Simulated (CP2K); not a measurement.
# Near-edge X-ray absorption of acetic anhydride by TDDFT, part 2 of 2

Where do the core excitations of acetic anhydride lie (O K edge), and which settings decide that?

CP2K 2026.2; core excitations of acetic anhydride by linear-response TDDFT with core-valence separation.

So far. Step 2 (Relaxing the start structure): The optimisation converged. Bond lengths (Å): C1–C2 1.506, C2–O3 1.205, C2–O4 1.419, O4–C5 1.418, C5–C6 1.508, C5–O7 1.205, C–H 1.093 to 1.098. Step 4 (GW2X correction, O K edge): Against PBEh(45%) in aug-cc-pVDZ, the leading lines move by +5.05 eV (O3, to 532.14) and +4.31 eV (O4, to 535.77).

## 5. Another functional, O K edge

Level of this step: core excitations by linear-response TDDFT with core-valence separation, all-electron GAPW, PBE (CP2K).

Changed: functional from PBEh(45%) to PBE.

Contents of run.inp:

```
&GLOBAL
  PROJECT mol
  RUN_TYPE ENERGY
  PRINT_LEVEL LOW
  PREFERRED_DIAG_LIBRARY SCALAPACK
&END GLOBAL
&FORCE_EVAL
  &DFT
    BASIS_SET_FILE_NAME EMSL_BASIS_SETS
    POTENTIAL_FILE_NAME POTENTIAL
    AUTO_BASIS RI_XAS MEDIUM
    CHARGE 0
    &MGRID
      CUTOFF 300
      REL_CUTOFF 50
      NGRIDS 5
    &END MGRID
    &QS
      METHOD GAPW
    &END QS
    &POISSON
      PERIODIC NONE
      PSOLVER WAVELET
    &END POISSON
    &SCF
      SCF_GUESS ATOMIC
      EPS_SCF 1.0E-07
      MAX_SCF 60
    &END SCF
    &XC
      &XC_FUNCTIONAL
        &PBE
        &END PBE
      &END XC_FUNCTIONAL
    &END XC
    &XAS_TDP
      &DONOR_STATES
        DEFINE_EXCITED BY_INDEX
        ATOM_LIST 3 4
        STATE_TYPES 1s 1s
        N_SEARCH 7
        LOCALIZE
      &END DONOR_STATES
      TAMM_DANCOFF T
      N_EXCITED 30
      GRID O 150 200
      &KERNEL
        RI_REGION 3
        &XC_FUNCTIONAL
          &PBE
          &END PBE
        &END XC_FUNCTIONAL
      &END KERNEL
    &END XAS_TDP
    &LOCALIZE
    &END LOCALIZE
  &END DFT
  &SUBSYS
    &CELL
      ABC 15 15 15
      PERIODIC NONE
    &END CELL
    &TOPOLOGY
      &CENTER_COORDINATES
      &END CENTER_COORDINATES
    &END TOPOLOGY
    &COORD
      C    -2.333237    0.359606    0.328234
      C    -1.217759    0.124461   -0.655513
      O    -1.318488    0.067523   -1.854979
      O    -0.006084   -0.020484    0.068115
      C     1.242625   -0.213090   -0.574714
      C     2.315900   -0.306919    0.480400
      O     1.397879   -0.282840   -1.767566
      H    -2.128955    1.261907    0.919832
      H    -3.272811    0.473572   -0.219142
      H    -2.404266   -0.480834    1.031282
      H     3.282703   -0.471246   -0.003538
      H     2.097395   -1.129119    1.174781
      H     2.345098    0.617462    1.072807
    &END COORD
    &KIND C
      BASIS_SET aug-cc-pVDZ
      POTENTIAL ALL
    &END KIND
    &KIND O
      BASIS_SET aug-cc-pVDZ
      POTENTIAL ALL
    &END KIND
    &KIND H
      BASIS_SET aug-cc-pVDZ
      POTENTIAL ALL
    &END KIND
  &END SUBSYS
&END FORCE_EVAL
```

The run is started by

```console
OMP_NUM_THREADS=2 cp2k.psmp -i run.inp -o run.out
```

Numbers of over 12 decimals in the logs are rounded to 6 here.

The program printed:

```text
 [... SCF ...]
 Total energy:                                              -381.349744
 [...]
  # Start of calculations for donor state of type 1s for atom   3 of kind O
    The following localized MO(s) have been associated with the donor state(s)
    based on the overlap with the components of a minimal STO basis:
                                             Spin   MO index     overlap(sum)
                                                1          2          0.99427
[...]
Mulliken population analysis retricted to the associated MO(s) yields:
                                                  Spin  MO index     charge
                                                     1         1      0.995
    Calculations done:
    First singlet XAS excitation energy (eV):                510.449699
  !===========================================================================!
  !     End of TDDFPT driven X-rays absorption spectroscopy calculations      !
  !===========================================================================!
 ENERGY| Total FORCE_EVAL ( QS ) energy [hartree]           -381.349744
```

Run time: 70 s. Hardware: 2 threads of Arm Neoverse V2, shared host; peak memory 1.8 GiB; 1.8 min of CPU time.

Against PBEh(45%) in aug-cc-pVDZ, the leading lines move by -18.01 eV (O3, to 509.08) and -19.66 eV (O4, to 511.80); the strength of O3's goes from 0.0431 to 0.0127, so the two may not be the same state. The next line of O3 over the strength cut lies 1.17 eV higher, against 6.75.

## 6. Another basis, O K edge

Changed: basis from aug-cc-pVDZ to pc-1.

Contents of run.inp:

```
&GLOBAL
  PROJECT mol
  RUN_TYPE ENERGY
  PRINT_LEVEL LOW
  PREFERRED_DIAG_LIBRARY SCALAPACK
&END GLOBAL
&FORCE_EVAL
  &DFT
    BASIS_SET_FILE_NAME EMSL_BASIS_SETS
    POTENTIAL_FILE_NAME POTENTIAL
    AUTO_BASIS RI_XAS MEDIUM
    CHARGE 0
    &MGRID
      CUTOFF 300
      REL_CUTOFF 50
      NGRIDS 5
    &END MGRID
    &QS
      METHOD GAPW
    &END QS
    &POISSON
      PERIODIC NONE
      PSOLVER WAVELET
    &END POISSON
    &SCF
      SCF_GUESS ATOMIC
      EPS_SCF 1.0E-07
      MAX_SCF 60
    &END SCF
    &XC
      &XC_FUNCTIONAL
        &HYB_GGA_XC_PBEH
          _BETA 0.45
        &END HYB_GGA_XC_PBEH
      &END XC_FUNCTIONAL
      &HF
        FRACTION 0.45
        &MEMORY
          MAX_MEMORY 6000
        &END MEMORY
      &END HF
    &END XC
    &XAS_TDP
      &DONOR_STATES
        DEFINE_EXCITED BY_INDEX
        ATOM_LIST 3 4
        STATE_TYPES 1s 1s
        N_SEARCH 7
        LOCALIZE
      &END DONOR_STATES
      TAMM_DANCOFF T
      N_EXCITED 30
      GRID O 150 200
      &KERNEL
        RI_REGION 3
        &XC_FUNCTIONAL
          &HYB_GGA_XC_PBEH
            _BETA 0.45
          &END HYB_GGA_XC_PBEH
        &END XC_FUNCTIONAL
        &EXACT_EXCHANGE
          FRACTION 0.45
        &END EXACT_EXCHANGE
      &END KERNEL
    &END XAS_TDP
    &LOCALIZE
    &END LOCALIZE
  &END DFT
  &SUBSYS
    &CELL
      ABC 15 15 15
      PERIODIC NONE
    &END CELL
    &TOPOLOGY
      &CENTER_COORDINATES
      &END CENTER_COORDINATES
    &END TOPOLOGY
    &COORD
      C    -2.333237    0.359606    0.328234
      C    -1.217759    0.124461   -0.655513
      O    -1.318488    0.067523   -1.854979
      O    -0.006084   -0.020484    0.068115
      C     1.242625   -0.213090   -0.574714
      C     2.315900   -0.306919    0.480400
      O     1.397879   -0.282840   -1.767566
      H    -2.128955    1.261907    0.919832
      H    -3.272811    0.473572   -0.219142
      H    -2.404266   -0.480834    1.031282
      H     3.282703   -0.471246   -0.003538
      H     2.097395   -1.129119    1.174781
      H     2.345098    0.617462    1.072807
    &END COORD
    &KIND C
      BASIS_SET pc-1
      POTENTIAL ALL
    &END KIND
    &KIND O
      BASIS_SET pc-1
      POTENTIAL ALL
    &END KIND
    &KIND H
      BASIS_SET pc-1
      POTENTIAL ALL
    &END KIND
  &END SUBSYS
&END FORCE_EVAL
```

The program printed:

```text
 [... SCF ...]
 Total energy:                                              -381.235524
 [...]
  # Start of calculations for donor state of type 1s for atom   3 of kind O
    The following localized MO(s) have been associated with the donor state(s)
    based on the overlap with the components of a minimal STO basis:
                                             Spin   MO index     overlap(sum)
                                                1          2          0.99864
[...]
Mulliken population analysis retricted to the associated MO(s) yields:
                                                  Spin  MO index     charge
                                                     1         1      0.999
    Calculations done:
    First singlet XAS excitation energy (eV):                530.641963
  !===========================================================================!
  !     End of TDDFPT driven X-rays absorption spectroscopy calculations      !
  !===========================================================================!
 ENERGY| Total FORCE_EVAL ( QS ) energy [hartree]           -381.235524
```

It took 54 s on 2 threads; peak memory 1.8 GiB; 83 s of CPU time.

Against PBEh(45%) in aug-cc-pVDZ, the leading lines move by -0.72 eV (O3, to 526.37) and -0.61 eV (O4, to 530.85); the strength of O3's goes from 0.0431 to 0.0452. The next line of O3 over the strength cut lies 6.15 eV higher, against 6.75.

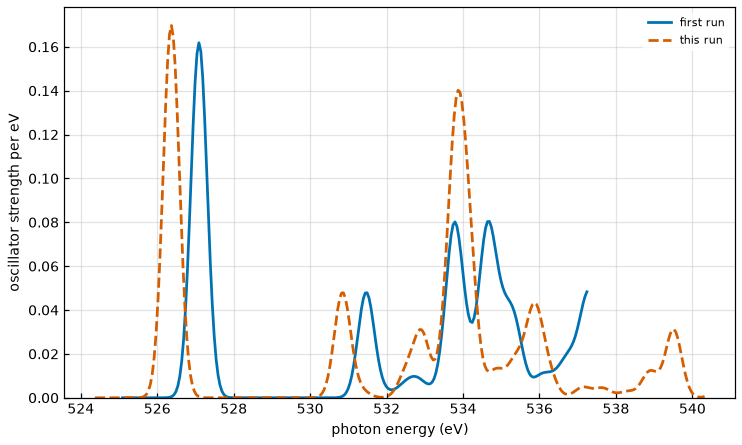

This run beside the first.

## 7. Full TDDFT, O K edge

Changed: the Tamm–Dancoff approximation dropped. The orbitals of the earlier run with this functional and basis are copied in, so most of the SCF is skipped.

Contents of run.inp:

```
&GLOBAL
  PROJECT mol
  RUN_TYPE ENERGY
  PRINT_LEVEL LOW
  PREFERRED_DIAG_LIBRARY SCALAPACK
&END GLOBAL
&FORCE_EVAL
  &DFT
    BASIS_SET_FILE_NAME EMSL_BASIS_SETS
    POTENTIAL_FILE_NAME POTENTIAL
    AUTO_BASIS RI_XAS MEDIUM
    CHARGE 0
    &MGRID
      CUTOFF 300
      REL_CUTOFF 50
      NGRIDS 5
    &END MGRID
    &QS
      METHOD GAPW
    &END QS
    &POISSON
      PERIODIC NONE
      PSOLVER WAVELET
    &END POISSON
    &SCF
      SCF_GUESS RESTART
      EPS_SCF 1.0E-07
      MAX_SCF 60
    &END SCF
    &XC
      &XC_FUNCTIONAL
        &HYB_GGA_XC_PBEH
          _BETA 0.45
        &END HYB_GGA_XC_PBEH
      &END XC_FUNCTIONAL
      &HF
        FRACTION 0.45
        &MEMORY
          MAX_MEMORY 6000
        &END MEMORY
      &END HF
    &END XC
    &XAS_TDP
      &DONOR_STATES
        DEFINE_EXCITED BY_INDEX
        ATOM_LIST 3 4
        STATE_TYPES 1s 1s
        N_SEARCH 7
        LOCALIZE
      &END DONOR_STATES
      TAMM_DANCOFF F
      N_EXCITED 30
      GRID O 150 200
      &KERNEL
        RI_REGION 3
        &XC_FUNCTIONAL
          &HYB_GGA_XC_PBEH
            _BETA 0.45
          &END HYB_GGA_XC_PBEH
        &END XC_FUNCTIONAL
        &EXACT_EXCHANGE
          FRACTION 0.45
        &END EXACT_EXCHANGE
      &END KERNEL
    &END XAS_TDP
    &LOCALIZE
    &END LOCALIZE
  &END DFT
  &SUBSYS
    &CELL
      ABC 15 15 15
      PERIODIC NONE
    &END CELL
    &TOPOLOGY
      &CENTER_COORDINATES
      &END CENTER_COORDINATES
    &END TOPOLOGY
    &COORD
      C    -2.333237    0.359606    0.328234
      C    -1.217759    0.124461   -0.655513
      O    -1.318488    0.067523   -1.854979
      O    -0.006084   -0.020484    0.068115
      C     1.242625   -0.213090   -0.574714
      C     2.315900   -0.306919    0.480400
      O     1.397879   -0.282840   -1.767566
      H    -2.128955    1.261907    0.919832
      H    -3.272811    0.473572   -0.219142
      H    -2.404266   -0.480834    1.031282
      H     3.282703   -0.471246   -0.003538
      H     2.097395   -1.129119    1.174781
      H     2.345098    0.617462    1.072807
    &END COORD
    &KIND C
      BASIS_SET aug-cc-pVDZ
      POTENTIAL ALL
    &END KIND
    &KIND O
      BASIS_SET aug-cc-pVDZ
      POTENTIAL ALL
    &END KIND
    &KIND H
      BASIS_SET aug-cc-pVDZ
      POTENTIAL ALL
    &END KIND
  &END SUBSYS
&END FORCE_EVAL
```

The program printed:

```text
 [... SCF ...]
 Total energy:                                              -381.368725
 [...]
  # Start of calculations for donor state of type 1s for atom   3 of kind O
    The following localized MO(s) have been associated with the donor state(s)
    based on the overlap with the components of a minimal STO basis:
                                             Spin   MO index     overlap(sum)
                                                1          2          0.99597
[...]
Mulliken population analysis retricted to the associated MO(s) yields:
                                                  Spin  MO index     charge
                                                     1         1      0.996
    Calculations done:
    First singlet XAS excitation energy (eV):                531.230901
  !===========================================================================!
  !     End of TDDFPT driven X-rays absorption spectroscopy calculations      !
  !===========================================================================!
 ENERGY| Total FORCE_EVAL ( QS ) energy [hartree]           -381.368725
```

The job ended after 29 s (2 threads; peak memory 2.8 GiB; 51 s of CPU time).

Against PBEh(45%) in aug-cc-pVDZ, the leading lines stay where they were.

## 8. Scalar relativity, O K edge

Changed: relativity from none to ZORA.

Contents of run.inp:

```
&GLOBAL
  PROJECT mol
  RUN_TYPE ENERGY
  PRINT_LEVEL LOW
  PREFERRED_DIAG_LIBRARY SCALAPACK
&END GLOBAL
&FORCE_EVAL
  &DFT
    BASIS_SET_FILE_NAME EMSL_BASIS_SETS
    POTENTIAL_FILE_NAME POTENTIAL
    AUTO_BASIS RI_XAS MEDIUM
    CHARGE 0
    &MGRID
      CUTOFF 300
      REL_CUTOFF 50
      NGRIDS 5
    &END MGRID
    &QS
      METHOD GAPW
    &END QS
    &POISSON
      PERIODIC NONE
      PSOLVER WAVELET
    &END POISSON
    &SCF
      SCF_GUESS ATOMIC
      EPS_SCF 1.0E-07
      MAX_SCF 60
    &END SCF
    &RELATIVISTIC
      METHOD ZORA
      ZORA_TYPE MP
      TRANSFORMATION ATOM
    &END RELATIVISTIC
    &XC
      &XC_FUNCTIONAL
        &HYB_GGA_XC_PBEH
          _BETA 0.45
        &END HYB_GGA_XC_PBEH
      &END XC_FUNCTIONAL
      &HF
        FRACTION 0.45
        &MEMORY
          MAX_MEMORY 6000
        &END MEMORY
      &END HF
    &END XC
    &XAS_TDP
      &DONOR_STATES
        DEFINE_EXCITED BY_INDEX
        ATOM_LIST 3 4
        STATE_TYPES 1s 1s
        N_SEARCH 7
        LOCALIZE
      &END DONOR_STATES
      TAMM_DANCOFF T
      N_EXCITED 30
      GRID O 150 200
      &KERNEL
        RI_REGION 3
        &XC_FUNCTIONAL
          &HYB_GGA_XC_PBEH
            _BETA 0.45
          &END HYB_GGA_XC_PBEH
        &END XC_FUNCTIONAL
        &EXACT_EXCHANGE
          FRACTION 0.45
        &END EXACT_EXCHANGE
      &END KERNEL
    &END XAS_TDP
    &LOCALIZE
    &END LOCALIZE
  &END DFT
  &SUBSYS
    &CELL
      ABC 15 15 15
      PERIODIC NONE
    &END CELL
    &TOPOLOGY
      &CENTER_COORDINATES
      &END CENTER_COORDINATES
    &END TOPOLOGY
    &COORD
      C    -2.333237    0.359606    0.328234
      C    -1.217759    0.124461   -0.655513
      O    -1.318488    0.067523   -1.854979
      O    -0.006084   -0.020484    0.068115
      C     1.242625   -0.213090   -0.574714
      C     2.315900   -0.306919    0.480400
      O     1.397879   -0.282840   -1.767566
      H    -2.128955    1.261907    0.919832
      H    -3.272811    0.473572   -0.219142
      H    -2.404266   -0.480834    1.031282
      H     3.282703   -0.471246   -0.003538
      H     2.097395   -1.129119    1.174781
      H     2.345098    0.617462    1.072807
    &END COORD
    &KIND C
      BASIS_SET aug-cc-pVDZ
      POTENTIAL ALL
    &END KIND
    &KIND O
      BASIS_SET aug-cc-pVDZ
      POTENTIAL ALL
    &END KIND
    &KIND H
      BASIS_SET aug-cc-pVDZ
      POTENTIAL ALL
    &END KIND
  &END SUBSYS
&END FORCE_EVAL
```

The program printed:

```text
 [... SCF ...]
 Total energy:                                              -381.663975
 [...]
  # Start of calculations for donor state of type 1s for atom   3 of kind O
    The following localized MO(s) have been associated with the donor state(s)
    based on the overlap with the components of a minimal STO basis:
                                             Spin   MO index     overlap(sum)
                                                1          2          0.99367
[...]
Mulliken population analysis retricted to the associated MO(s) yields:
                                                  Spin  MO index     charge
                                                     1         1      0.994
    Calculations done:
    First singlet XAS excitation energy (eV):                532.180544
  !===========================================================================!
  !     End of TDDFPT driven X-rays absorption spectroscopy calculations      !
  !===========================================================================!
 ENERGY| Total FORCE_EVAL ( QS ) energy [hartree]           -381.663975
```

Elapsed: 98 s, on 2 threads; peak memory 2.8 GiB.

Against PBEh(45%) in aug-cc-pVDZ, the leading lines move by +0.95 eV (O3, to 528.04) and +0.95 eV (O4, to 532.41).

## 9. The O K edge level by level

```csv
level,exact exchange (%),O3 (eV),O4 (eV)
PBE,0,509.08,511.80
PBEh(45%),45,527.09,531.46
PBEh(45%) + GW2X,45,532.14,535.77
```

Leading lines.

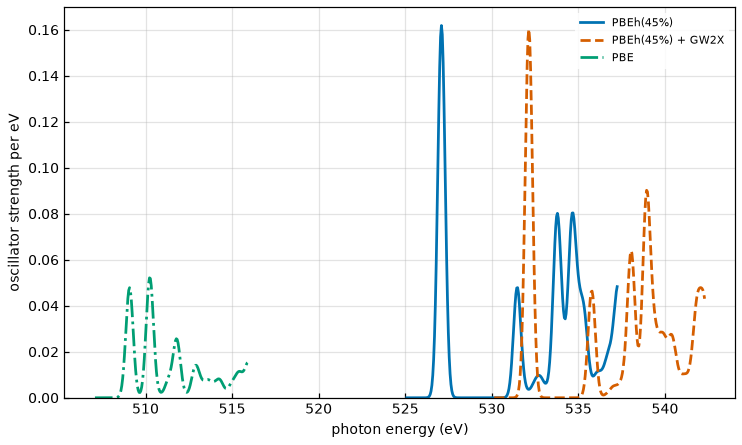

The spectrum at each level.

## 10. Outcome

```
O 1s ionisation energy, PBEh(45%) + GW2X  : O3 538.30 and O4 539.21 eV
O K edge, leading lines, PBEh(45%) + GW2X : O3 532.14 eV and O4 535.77 eV
```

What this shows: ZORA raises the O K line by 0.95 eV in this basis. At the O K edge the leading line of O3 moves from 509.1 eV (PBE) to 527.1 eV (PBEh(45%)); with GW2X it lies at 532.1 eV (PBEh(45%)). At PBEh(45%) + GW2X the leading lines run from O3 (bonded to C) to O4 (bonded to 2 C) over 3.63 eV. Lines are vertical, at one geometry, with no vibrational structure. GW2X ionisation energies and lines can be off by 1 to 2 eV either way, and a good line position may hide errors that cancel. These values hold no scalar relativity, about 0.4 eV for O 1s. Rydberg lines, and the discretised continuum above threshold, depend on the basis and the box.

[Banner, clock and machine lines of the logs are left out without a mark of their own.]

[Logs are printed without paths, hosts, clocks, repeated set-up lines and the standing remarks that a program may print on its own settings, such as how far it seeks lower states.]

[Hosts, paths, dates, database ids (printed as entryN), source tags and the programs' standing remarks are cut or masked in the printed files.]
